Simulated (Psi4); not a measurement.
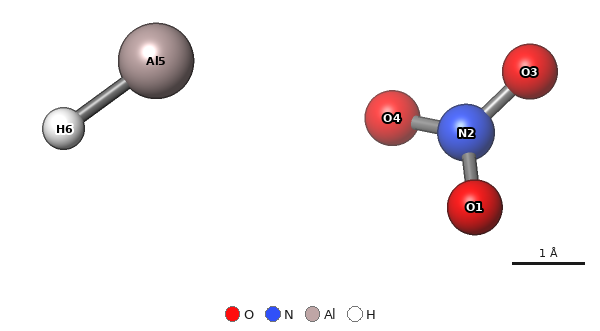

Figure 1. The structure as given in the input (ball-and-stick view, seen at an oblique angle; atoms are numbered from 1 in the order of the input). Sticks mark near contacts. Bond lengths as drawn: Al–H 1.61 Å and N–O 1.23 to 1.24 Å.

**Interaction calculation, with input and output: AlNHO$_{3}$ (charge −1) (part 1 of 2)**

- system: AlNHO$_{3}$, charge −1
- method: HF/def2-TZVPPD, RHF (Psi4 1.11)

**What the program printed**
```
Psi4 1.11 release

   => Loading Basis Set <=

    Name: DEF2-TZVPPD
    Role: ORBITAL
    Keyword: BASIS

         ---------------------------------------------------------
                                   SCF
                              RHF Reference
                        1 Threads,   1525 MiB Core
         ---------------------------------------------------------

  ==> Geometry <==

    Molecular point group: c1
    Full point group: C1

    Geometry (in Bohr), charge = 0, multiplicity = 1:

       Center              X                  Y                   Z               Mass
    ------------   -----------------  -----------------  -----------------  -----------------
      Gh(O)           0.558886501604     0.983281194860     2.041603414161    15.994914619570
      Gh(N)          -0.011281664969    -0.006425068827     0.005933740034    14.003074004430
      Gh(O)           0.884278443147    -2.081986861462    -0.573342906464    15.994914619570
      Gh(O)          -1.431864382521     1.105149632690    -1.474213144992    15.994914619570
         AL           0.601499825733     6.830396183206    -5.159027911545    26.981538530000
         H           -0.094883148759     9.764309376547    -4.707629031957     1.007825032230

  Running in c1 symmetry.

  Rotational constants: A =      0.31419  B =      0.02697  C =      0.02607 [cm^-1]
  Rotational constants: A =   9419.15730  B =    808.65254  C =    781.44009 [MHz]
  Nuclear repulsion =    4.263657281586289

  Charge       = 0
  Multiplicity = 1
  Electrons    = 14
  Nalpha       = 7
  Nbeta        = 7

  ==> Algorithm <==

  SCF Algorithm Type is DF.
  DIIS enabled.
  MOM disabled.
  Fractional occupation disabled.
  Guess Type is SAD.
  Energy threshold   = 1.00e-06
  Density threshold  = 1.00e-06
  Integral threshold = 1.00e-12

  ==> Primary Basis <==

  Basis Set: DEF2-TZVPPD
    Blend: DEF2-TZVPPD
    Number of shells: 78
    Number of basis functions: 222
    Number of Cartesian functions: 254
    Spherical Harmonics?: true
    Max angular momentum: 3

   => Loading Basis Set <=

    Name: (DEF2-TZVPPD AUX)
    Role: JKFIT
    Keyword: DF_BASIS_SCF

  ==> Integral Setup <==

  DFHelper Memory: AOs need 0.160 GiB; user supplied 1.118 GiB.
  SCF_SUBTYPE=INCORE selected. In-core MEM_DF algorithm will be used.
  Using in-core AOs.

  ==> MemDFJK: Density-Fitted J/K Matrices <==

    J tasked:                   Yes
    K tasked:                   Yes
    wK tasked:                   No
    Memory [MiB]:              1144
    Algorithm:                 Core
    Schwarz Cutoff:           1E-12
    Mask sparsity (%):      11.0259
    Fitting Condition:        1E-10

   => Auxiliary Basis Set <=

  Basis Set: (DEF2-TZVPPD AUX)
    Blend: DEF2-UNIVERSAL-JKFIT
    Number of shells: 144
    Number of basis functions: 454
    Number of Cartesian functions: 547
    Spherical Harmonics?: true
    Max angular momentum: 4

  Minimum eigenvalue in the overlap matrix is 8.7301219445E-05.
  Reciprocal condition number of the overlap matrix is 9.4980790615E-06.
    Using symmetric orthogonalization.

  ==> Pre-Iterations <==

  SCF Guess: Superposition of Atomic Densities via on-the-fly atomic UHF (no occupation information).

   -------------------------
    Irrep   Nso     Nmo
   -------------------------
     A        222     222
   -------------------------
    Total     222     222
   -------------------------

  ==> Iterations <==

                           Total Energy        Delta E     RMS |[F,P]|

   @DF-RHF iter SAD:  -241.91083421188543   -2.41911e+02   0.00000e+00
   @DF-RHF iter   1:  -242.45359988536109   -5.42766e-01   5.33885e-04 DIIS/ADIIS
   @DF-RHF iter   2:  -242.45750181281880   -3.90193e-03   1.34775e-04 DIIS/ADIIS
   @DF-RHF iter   3:  -242.45776059191971   -2.58779e-04   2.42321e-05 DIIS
   @DF-RHF iter   4:  -242.45780395568482   -4.33638e-05   3.54875e-06 DIIS
   @DF-RHF iter   5:  -242.45780544986920   -1.49418e-06   6.56315e-07 DIIS
   @DF-RHF iter   6:  -242.45780551594891   -6.60797e-08   1.17577e-07 DIIS
  Energy and wave function converged.

  ==> Post-Iterations <==

    Orbital Energies [Eh]
    ---------------------

    Doubly Occupied:

       1A    -58.485729     2A     -4.898369     3A     -3.207701
       4A     -3.207699     5A     -3.206866     6A     -0.502119
       7A     -0.287790

    Virtual:

       8A      0.024140     9A      0.028055    10A      0.047784
      11A      0.070436    12A      0.075981    13A      0.091630
      14A      0.109783    15A      0.115796    16A      0.116184
      17A      0.123198    18A      0.129676    19A      0.133219
      20A      0.142076    21A      0.149944    22A      0.156758
      23A      0.163444    24A      0.183898    25A      0.191094
      26A      0.208560    27A      0.225943    28A      0.234129
      29A      0.268748    30A      0.298014    31A      0.306346
      32A      0.315004    33A      0.337332    34A      0.353201
      35A      0.354515    36A      0.364656    37A      0.369971
      38A      0.385818    39A      0.401114    40A      0.409796
      41A      0.411203    42A      0.419862    43A      0.435590
      44A      0.450423    45A      0.464534    46A      0.501969
      47A      0.509815    48A      0.517994    49A      0.520414
      50A      0.531678    51A      0.537834    52A      0.561973
      53A      0.566749    54A      0.571747    55A      0.606096
      56A      0.629999    57A      0.636511    58A      0.645825
      59A      0.666560    60A      0.685849    61A      0.706029
      62A      0.720311    63A      0.752635    64A      0.760624
      65A      0.765032    66A      0.769726    67A      0.820962
      68A      0.887442    69A      0.902798    70A      0.908352
      71A      0.912366    72A      0.918100    73A      0.923807
      74A      0.935775    75A      0.949197    76A      0.958806
      77A      0.968235    78A      0.980928    79A      0.994500
      80A      1.002917    81A      1.015708    82A      1.019077
      83A      1.021702    84A      1.027206    85A      1.037925
      86A      1.050381    87A      1.064834    88A      1.070579
      89A      1.131209    90A      1.218748    91A      1.322738
      92A      1.347664    93A      1.361255    94A      1.473204
      95A      1.672565    96A      1.793917    97A      1.813528
      98A      1.824845    99A      1.883047   100A      1.886071
     101A      1.953357   102A      1.969338   103A      2.028550
     104A      2.068070   105A      2.072083   106A      2.079363
     107A      2.118360   108A      2.171413   109A      2.219907
     110A      2.239922   111A      2.247546   112A      2.349196
     113A      2.369329   114A      2.411775   115A      2.433655
     116A      2.492346   117A      2.506291   118A      2.510575
     119A      2.535290   120A      2.552335   121A      2.778716
     122A      2.790775   123A      2.928645   124A      2.935249
     125A      2.961331   126A      3.095492   127A      3.107537
     128A      3.113197   129A      3.328921   130A      3.489021
     131A      3.501044   132A      3.513165   133A      3.517949
     134A      3.610410   135A      3.613863   136A      3.616719
     137A      3.619115   138A      3.700701   139A      3.713367
     140A      3.831819   141A      3.837050   142A      3.906097
     143A      3.928539   144A      4.016878   145A      4.336887
     146A      4.348196   147A      4.612143   148A      4.618202
     149A      4.706896   150A      4.728896   151A      5.404966
     152A      5.408519   153A      5.422921   154A      5.717788
     155A      5.729362   156A      5.755485   157A      6.378403
     158A      6.379373   159A      6.434218   160A      6.437161
     161A      6.444951   162A      6.457238   163A      6.463949
     164A      6.536856   165A      6.537910   166A      6.557576
     167A      6.746290   168A      6.754762   169A      6.865701
     170A      6.899102   171A      6.902548   172A      6.967136
     173A      7.016618   174A      7.093397   175A      7.094277
     176A      7.714513   177A      7.716643   178A      7.789092
     179A      7.886522   180A      8.239272   181A      8.241626
     182A      8.278914   183A      8.284917   184A      8.477702
     185A      8.834844   186A      8.938992   187A      8.940388
     188A      9.202947   189A      9.278728   190A      9.358612
     191A      9.360662   192A      9.465793   193A      9.468339
     194A      9.552934   195A      9.561412   196A      9.572773
     197A      9.590664   198A      9.641815   199A      9.657065
     200A      9.867796   201A      9.875821   202A      9.892271
     203A      9.901046   204A      9.929126   205A     10.033761
     206A     10.187237   207A     10.193375   208A     10.202952
     209A     10.377256   210A     10.380304   211A     10.423776
     212A     11.520321   213A     11.527125   214A     11.531468
     215A     15.083377   216A     19.608878   217A     19.615472
     218A     19.712763   219A     94.385212   220A    127.198948
     221A    127.209523   222A    127.256925

    Final Occupation by Irrep:
              A
    DOCC [     7 ]
    NA   [     7 ]
    NB   [     7 ]

  @DF-RHF Final Energy:  -242.45780551594891

   => Energetics <=

    Nuclear Repulsion Energy =              4.2636572815862888
    One-Electron Energy =                -345.8504281778622271
    Two-Electron Energy =                  99.1289653803270312
    Total Energy =                       -242.4578055159489054

Computation Completed

Properties will be evaluated at   0.000000,   0.000000,   0.000000 [a0]

Properties computed using the SCF density matrix

 Multipole Moments:

 ------------------------------------------------------------------------------------
     Multipole            Electronic (a.u.)      Nuclear  (a.u.)        Total (a.u.)
 ------------------------------------------------------------------------------------

 L = 1.  Multiply by 2.5417464519 to convert [e a0] to [Debye]
 Dipole X            :         -7.7462650            7.7246146           -0.0216504
 Dipole Y            :        -98.4664650           98.5594598            0.0929948
 Dipole Z            :         71.7885880          -71.7749919            0.0135961
 Magnitude           :                                                    0.0964449

 ------------------------------------------------------------------------------------

	total time  =          2 seconds =       0.03 minutes

    Psi4 run time: 0:00:02.02

    -----------------------------------------------------------------------
                               Psi4 1.11 release

    h
    h
    h

    -----------------------------------------------------------------------

    Memory:     1.5 GiB
    Threads:    1
                ecpint, einsums, f̶o̶r̶t̶e̶, gauxc, gcp, g̶d̶m̶a̶, geometric, g̶p̶u̶_̶d̶f̶c̶c̶,
                i̶n̶t̶e̶g̶r̶a̶t̶o̶r̶x̶x̶, i̶p̶i̶, libefp, m̶d̶i̶, m̶p̶2̶d̶, m̶r̶c̶c̶, ooo,
                o̶p̶e̶n̶f̶e̶r̶m̶i̶o̶n̶p̶s̶i̶4̶, pcmsolver, p̶s̶i̶4̶f̶o̶c̶k̶c̶i̶, p̶s̶i̶x̶a̶s̶,
                p̶y̶e̶i̶n̶s̶u̶m̶s̶, r̶e̶s̶p̶, s̶i̶m̶i̶n̶t̶, s̶n̶s̶m̶p̶2̶,
                v̶2̶r̶d̶m̶_̶c̶a̶s̶s̶c̶f̶

  ==> Geometry <==

    Molecular point group: c1
    Full point group: C1

    Geometry (in Bohr), charge = -1, multiplicity = 1:

       Center              X                  Y                   Z               Mass
    ------------   -----------------  -----------------  -----------------  -----------------
         O            0.558886501604     0.983281194860     2.041603414161    15.994914619570
         N           -0.011281664969    -0.006425068827     0.005933740034    14.003074004430
         O            0.884278443147    -2.081986861462    -0.573342906464    15.994914619570
         O           -1.431864382521     1.105149632690    -1.474213144992    15.994914619570
      Gh(AL)          0.601499825733     6.830396183206    -5.159027911545    26.981538530000
      Gh(H)          -0.094883148759     9.764309376547    -4.707629031957     1.007825032230

  Running in c1 symmetry.

  Rotational constants: A =      0.31419  B =      0.02697  C =      0.02607 [cm^-1]
  Rotational constants: A =   9419.15730  B =    808.65254  C =    781.44009 [MHz]
  Nuclear repulsion =  119.490016718016122

  Charge       = -1
  Multiplicity = 1
  Electrons    = 32
  Nalpha       = 16
  Nbeta        = 16

  ==> Iterations <==

                           Total Energy        Delta E     RMS |[F,P]|
```

Time and hardware: the Psi4 run behind this (6 atoms in its input) took 9.3 s of wall time on one thread of Intel Xeon at 2.6 GHz (Ice Lake). The host was shared with other jobs, which can slow a run.
